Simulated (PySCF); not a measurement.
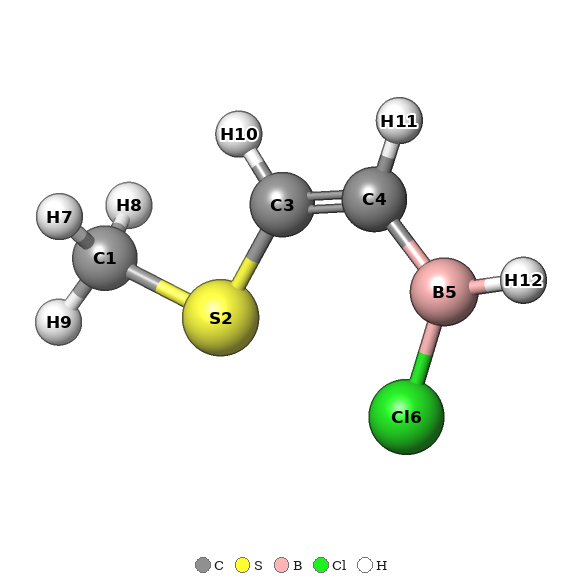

The computed structure is the end point of a GFN2-xTB optimisation. No frequency run is at hand to confirm it as a minimum. Method: B3LYP/pcJ-1 indirect spin-spin coupling, non-relativistic, gas phase (PySCF 2.14.0). Isotopes: 11B, 13C, 1H, 33S.

Give the spin–spin coupling constants of these pairs, with the number of bonds between them: C4/B5, B5/H12, B5/H11, S2/B5, B5/H10.

| pair | bonds apart | J (Hz) |
| --- | --- | --- |
| C4, B5 | 1 | 74.8 |
| B5, H12 | 1 | 157.9 |
| B5, H11 | 2 | 5.1 |
| S2, B5 | 3 | 1.4 |
| B5, H10 | 3 | 10.3 |

The geometry is semi-empirical. Around B such bond lengths and angles can be off by a tenth of an ångström or more and by several degrees, and values that hang on the shape move with them.

Run time: the B3LYP/pcJ-1 indirect spin-spin coupling run behind this (12 atoms in its input) took 25 s (wall time) on one thread of Intel Xeon 6975P-C, with a peak memory of 1 GiB. The host was shared with other jobs, which can slow a run.
